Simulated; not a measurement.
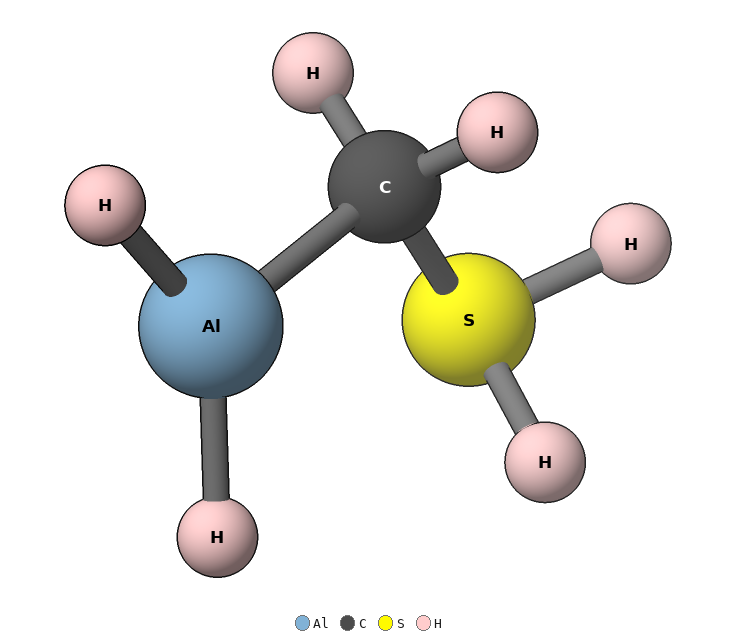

Simulated data, not a measurement (program: the program).

Ball-and-stick drawing of a structure.

State: charge +1, singlet.

Describe the molecule.

Formula CH₆AlS⁺. Its SMILES string is `[AlH2][CH2][SH2+]`. The point group is C1. Coordination: 1 Al trigonal planar; 1 C tetrahedral; 1 S trigonal pyramidal.

Run time: a run of the PBE0-D4/def2-TZVP relaxation behind this (9 atoms in its input) took 1.7 min of wall time on 2 threads of Intel Xeon Platinum 8259CL. The host was shared with other jobs. The program was a development build.
